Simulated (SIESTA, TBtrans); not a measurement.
# 21 atomic layers of ZnSe(001), Se-terminated, between Pd(100) leads (relaxed at zero bias, lead layers held): electron transport, part 3 of 3

A study of how the conductance of 21 atomic layers of ZnSe(001), Se-terminated, between Pd(100) leads (relaxed at zero bias, lead layers held) changes with the level of theory. The current runs along the third cell vector; the first and last atoms are layers of the leads.

SIESTA 5.4.2 and TBtrans 5.4.2; PBE, numerical atomic orbitals (DZP), PseudoDojo norm-conserving files converted to PSML; other levels are named step by step (the session's first sound run).

So far, conductance (G₀): step 5 (transmission at zero bias, case PBE, DZP, periodic) 3.6e-4. Also open channels of the lead: step 5 3.51.

In doubt: a PseudoDojo file used here is known to give poor structures and forces (steps 6, 7), which bears on pressures, cells, forces and phonons.

### Step 6. Self-consistent junction, 0 V, case basis SZP

This step: PBE, numerical atomic orbitals (SZP), PseudoDojo norm-conserving files converted to PSML; periodic run of the junction (SIESTA 5.4.2).

Changed here: basis SZP. A smaller basis is cheaper as a rule and a larger one more complete; the conductance shows what that is worth. The electrode was run again at this level first.

The input, DEV.fdf:

```
SystemLabel DEV
NumberOfAtoms 47
NumberOfSpecies 3
%block ChemicalSpeciesLabel
  1 46 Pd
  2 34 Se
  3 30 Zn
%endblock ChemicalSpeciesLabel
LatticeConstant 1.0 Ang
%block LatticeVectors
  3.940000 0.000000 0.000000
  0.000000 3.940000 0.000000
  0.000000 0.000000 56.700435
%endblock LatticeVectors
AtomicCoordinatesFormat Ang
%block AtomicCoordinatesAndAtomicSpecies
  0.000000 0.000000 0.985000 1
  1.970000 1.970000 0.985000 1
  1.970000 0.000000 2.955000 1
  0.000000 1.970000 2.955000 1
  0.000000 0.000000 4.925000 1
  1.970000 1.970000 4.925000 1
  1.970000 0.000000 6.895000 1
  0.000000 1.970000 6.895000 1
  0.000000 0.000000 8.886070 1
  1.970000 1.970000 8.831846 1
  1.970000 -0.000000 10.752105 1
  0.000000 1.970000 10.915455 1
  0.000000 -0.000000 12.601024 2
  1.970000 -0.000000 14.126539 3
  1.970000 1.970000 15.594046 2
  0.000000 1.970000 17.067054 3
  0.000000 0.000000 18.528469 2
  1.970000 -0.000000 20.003340 3
  1.970000 1.970000 21.473559 2
  -0.000000 1.970000 22.946924 3
  0.000000 -0.000000 24.419809 2
  1.970000 -0.000000 25.892446 3
  1.970000 1.970000 27.365234 2
  0.000000 1.970000 28.838631 3
  -0.000000 -0.000000 30.310427 2
  1.970000 0.000000 31.782955 3
  1.970000 1.970000 33.257537 2
  0.000000 1.970000 34.726512 3
  0.000000 -0.000000 36.202063 2
  1.970000 -0.000000 37.664341 3
  1.970000 1.970000 39.136685 2
  0.000000 1.970000 40.603213 3
  -0.000000 -0.000000 42.130807 2
  1.970000 0.000000 43.814956 1
  0.000000 1.970000 43.977902 1
  0.000000 -0.000000 45.844817 1
  1.970000 1.970000 45.899849 1
  1.970000 -0.000000 47.841591 1
  0.000000 1.970000 47.835649 1
  0.000000 0.000000 49.805435 1
  1.970000 1.970000 49.805435 1
  1.970000 0.000000 51.775435 1
  0.000000 1.970000 51.775435 1
  0.000000 0.000000 53.745435 1
  1.970000 1.970000 53.745435 1
  1.970000 0.000000 55.715435 1
  0.000000 1.970000 55.715435 1
%endblock AtomicCoordinatesAndAtomicSpecies
XC.Functional GGA
XC.Authors PBE
PAO.BasisSize SZP
PAO.EnergyShift 0.01 Ry
PAO.SplitNorm 0.15
Mesh.Cutoff 300 Ry
ElectronicTemperature 300 K
Spin non-polarized
MaxSCFIterations 200
SCF.MustConverge true
SCF.DM.Tolerance 0.0001
SCF.H.Tolerance 0.001 eV
SCF.Mixer.Method Pulay
SCF.Mixer.Weight 0.05
SCF.Mixer.History 10
WriteMullikenPop 1
%block kgrid.MonkhorstPack
  6 0 0 0.0
  0 6 0 0.0
  0 0 2 0.0
%endblock kgrid.MonkhorstPack
%block TS.Elecs
  Left
  Right
%endblock TS.Elecs
%block TS.Elec.Left
  HS ELEC.TSHS
  DM-init bulk
  chemical-potential Left
  semi-inf-direction -A3
  electrode-position 1
  bulk true
  Eta 0.0001 eV
  Out-of-core true
  tbt.Out-of-core false
%endblock TS.Elec.Left
%block TS.Elec.Right
  HS ELEC.TSHS
  DM-init bulk
  chemical-potential Right
  semi-inf-direction +A3
  electrode-position end -1
  bulk true
  Eta 0.0001 eV
  Out-of-core true
  tbt.Out-of-core false
%endblock TS.Elec.Right
%block TS.ChemPots
  Left
  Right
%endblock TS.ChemPots
%block TS.ChemPot.Left
  mu V/2
  contour.eq
    begin
      C-Left
      T-Left
    end
%endblock TS.ChemPot.Left
%block TS.Contour.C-Left
  part circle
  from -150.0 eV + V/2 to -10 kT + V/2
  points 40
  method g-legendre
%endblock TS.Contour.C-Left
%block TS.Contour.T-Left
  part tail
  from prev to inf
  points 10
  method g-fermi
%endblock TS.Contour.T-Left
%block TS.ChemPot.Right
  mu -V/2
  contour.eq
    begin
      C-Right
      T-Right
    end
%endblock TS.ChemPot.Right
%block TS.Contour.C-Right
  part circle
  from -150.0 eV - V/2 to -10 kT - V/2
  points 40
  method g-legendre
%endblock TS.Contour.C-Right
%block TS.Contour.T-Right
  part tail
  from prev to inf
  points 10
  method g-fermi
%endblock TS.Contour.T-Right
TS.Elecs.Neglect.Principal true
TS.Contours.Eq.Pole 2.5 eV
%block TS.Contours.nEq
  neq
%endblock TS.Contours.nEq
%block TS.Contour.nEq.neq
  part line
  from -|V|/2 - 5 kT to |V|/2 + 5 kT
  delta 0.02 eV
  method mid-rule
%endblock TS.Contour.nEq.neq
Diag.ParallelOverK true
SaveElectrostaticPotential true
DM.UseSaveDM true
SolutionMethod diagon
TS.HS.Save true
```

Run with:

```sh
$ OMP_NUM_THREADS=1 mpirun -n 4 siesta DEV.fdf > szp.scf0.out
```

Log:

```text
[...]
initatomlists: Number of atoms, orbitals, and projectors:     47   622   846
siesta: k-grid: Number of k-points = 46
Attempting to read DM from file... Failed...
InitMesh: MESH = 48 x 48 x 600 = 1382400
[...]
iscf     Eharris(eV)        E_KS(eV)     FreeEng(eV)     dDmax    Ef(eV) dHmax(eV)
[...]
scf:   59  -188961.821246  -188961.821246  -188962.003540  0.000016 -3.637601  0.002263
   scf:   60  -188961.821246  -188961.821246  -188962.003540  0.000006 -3.637600  0.001352
   scf:   61  -188961.821246  -188961.821246  -188962.003540  0.000009 -3.637603  0.001385
   scf:   62  -188961.821246  -188961.821246  -188962.003540  0.000006 -3.637604  0.000597
[...]
SCF Convergence by DM+H criterion
max |DM_out - DM_in|         :     0.0000055300
max |H_out - H_in|      (eV) :     0.0005974850
SCF cycle converged after 62 iterations
siesta:         Total = -188961.821246
siesta:         Fermi =      -3.637604
Job completed
```

It took 16 min on 4 MPI ranks of Arm Neoverse V1, shared host; peak memory 1.5 GiB.

Numbers from this step:

| Item | Value |
| --- | --- |
| free energy | -188962.0035 eV |
| Fermi energy | -3.638 eV |
| orbitals | 622 |
| lead step | -0.002011 eV |

Counted from each run's Fermi level, the end layer's on-site energies lie 0.0020 eV from those of the bulk electrode, a small step on average.

### Step 7. Transmission at zero bias, case basis SZP

This step: PBE, numerical atomic orbitals (SZP), PseudoDojo norm-conserving files converted to PSML; Hamiltonian of the periodic cell between leads' self-energies (TBtrans 5.4.2).

The input, TBT.fdf:

```
TS.Voltage 0 eV
TBT.HS DEV.TSHS
%block TBT.k
  8 0 0 0.0
  0 8 0 0.0
  0 0 1 0.0
%endblock TBT.k
%block TBT.Contour.line
  from -1.02 eV to 1.02 eV
  delta 0.04 eV
  method mid-rule
%endblock TBT.Contour.line
TBT.T.Bulk true
TBT.DOS.Gf true
TBT.T.Eig 3
TBT.Elecs.Eta 0.0001 eV
%include DEV.fdf
```

Run with:

```sh
$ OMP_NUM_THREADS=1 mpirun -n 4 tbtrans TBT.fdf > szp.tbt0.out
```

Log:

```text
[set-up: chosen lines alone; mixer, timer, moment and ruler lines and repeats of a warning are left out throughout]
                           *  WELCOME TO TBtrans  *
reinit: Reading from file TBT.fdf
reinit: System Label: DEV
tbt: Number of transport k-points = 34
tbt: Electronic temperature (reference)             =  300.0000 K
tbt: No applied bias
tbt:           >> Electrodes <<
tbt: >> Left
tbt:   Chemical shift                               =    0.000000 eV
tbt:   Electronic temperature                       =  300.000000 K
[...]
tbt:   Electronic temperature                       =  300.000000 K
tbt:   Electrode self-energy imaginary Eta          =  0.1000E-03 eV
ts:              >> TBtrans contour <<
 Left principal cell is perfect!
 Right principal cell is perfect!
Region (31): [A]-device
  [ 9 -- 39 ]
  [ 1 -- 8 ]
  [ 9 -- 14 ]
  [ 40 -- 47 ]
  [ 33 -- 39 ]
Region (7): [TRI] device region
tbt: [memory] sum of electrode and sparse: 10.155 MB
tbt: Estimated file size of DEV.TBT.nc: 4.162 MB
[...]
Currents (ensure entire Fermi function window):
Left -> Right, V [V] / I [A]:  0.00000     V /  0.00000     A
Left -> Right, V [V] / P [W]:  0.00000     V /  0.00000     W
```

Wall time 65 s (4 MPI ranks); peak memory 0.21 GiB.

This step gave:

| Quantity | Value |
| --- | --- |
| transmission at the Fermi level | 1.34e-7 |
| conductance | 1.32e-7 G₀ |
| conductance per area | 65959774 S/m² |

One spin. Transmission against energy, zero at the Fermi level:

| energy (eV) | transmission |
| --- | --- |
| -1.000 | 1.6e-6 |
| -0.920 | 1.1e-6 |
| -0.800 | 5.5e-7 |
| -0.720 | 4.0e-7 |
| -0.600 | 2.5e-7 |
| -0.520 | 2.2e-7 |
| -0.400 | 1.8e-7 |
| -0.320 | 1.6e-7 |
| -0.200 | 1.5e-7 |
| -0.120 | 1.7e-7 |
| 0.000 | 1.3e-7 |
| 0.120 | 1.2e-7 |
| 0.200 | 1.5e-7 |
| 0.320 | 1.8e-7 |
| 0.400 | 2.2e-7 |
| 0.480 | 2.7e-7 |
| 0.600 | 3.9e-7 |
| 0.720 | 5.8e-7 |
| 0.800 | 7.9e-7 |
| 0.880 | 1.1e-6 |
| 1.000 | 1.9e-6 |

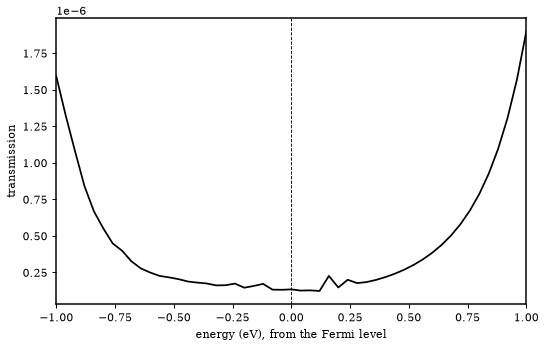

Transmission against energy.

The conductance is 1.3e-7 G0, 3.7e-4 times that of the case PBE, DZP, periodic. The largest eigenchannels at the Fermi level pass 1.1e-7 and 2.8e-8 (means over the transverse mesh). Per area that is a resistance of 15161 Ω µm².

### Step 8. The ladder of levels

This step: transmission of one junction over levels of basis, functional and code, with cost (SIESTA post-processed).

The levels are set side by side. They share one geometry, unless a row names other leads, so they differ by the settings that each row names.

Times from shared hosts. Ladder, by row:

| level | program | T at E_F, sum over listed spins | conductance (G0) | r.m.s. of T(E) from the first row | core-minutes, all zero-bias steps |
| --- | --- | --- | --- | --- | --- |
| PBE, DZP, periodic | TBtrans | 3.21e-4 | 3.59e-4 | 0 | 163.4 |
| basis SZP | TBtrans | 1.34e-7 | 1.32e-7 | 0.006913 | 69.98 |

1e-10 stands for smaller values and for energies where a level's lead has no channel. The transmission by energy, zero at the Fermi level:

| energy (eV) | PBE, DZP, periodic | basis SZP |
| --- | --- | --- |
| -1.000 | 5.5e-5 | 1.6e-6 |
| -0.800 | 5.0e-5 | 5.5e-7 |
| -0.600 | 5.5e-5 | 2.5e-7 |
| -0.400 | 7.6e-5 | 1.8e-7 |
| -0.200 | 1.4e-4 | 1.5e-7 |
| 0.000 | 3.2e-4 | 1.3e-7 |
| 0.200 | 0.00195 | 1.5e-7 |
| 0.360 | 0.0152 | 2.0e-7 |
| 0.400 | 0.0146 | 2.2e-7 |
| 0.600 | 0.00644 | 3.9e-7 |
| 0.800 | 0.0109 | 7.9e-7 |
| 1.000 | 0.0154 | 1.9e-6 |

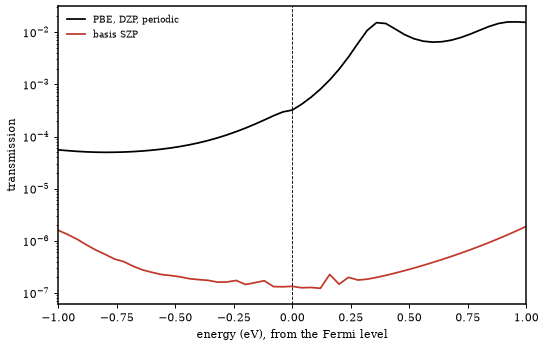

Transmission, plotted against energy.

### Step 9. What came out

* conductance, PBE, DZP, periodic: 3.6e-4 G₀
* conductance, basis SZP: 1.3e-7 G₀
* largest force component left on a free atom in the relaxation shown, at its settings: 0.0652 eV/Å

In words: The conductance is 3.6e-4 G0 by PBE, DZP, periodic and spans 1.3e-7 (basis SZP) to 3.6e-4 G0 (PBE, DZP, periodic) over the 2 levels of the ladder counted here; side tests aren't counted. So the choice decides the result. In the case PBE, DZP, periodic the junction passes 0.010 % of what the lead's channels allow, which is tunnelling. Among rungs that give a conductance the cost spans 70 to 163 core-minutes on shared hosts, where costs within about 30 % count as alike and the number of cycles enters too; no other level comes within 10 % of the conductance by PBE, DZP, periodic. The transverse mesh and the energy step were not refined, so the conductance is not shown to be converged. The barrier is strained to the lead's lattice, with one termination and registry; semilocal functionals give it too small a gap. Of the session's 8 records, 1 is not shown: repeated electrode runs and relaxations, cycles of the same form as earlier ones, some side tests of settings, or summaries that rest on unsound runs.

[Logs are printed without paths, hosts, clocks, repeated set-up lines and the standing remarks that a program may print on its own settings, such as how far it seeks lower states.]

[Hosts, paths, dates, database ids (printed as entryN), source tags and the programs' standing remarks are cut or masked in the printed files.]

[The hand estimate by Mott's formula is printed only where it lies within 25 % of the full integral.]
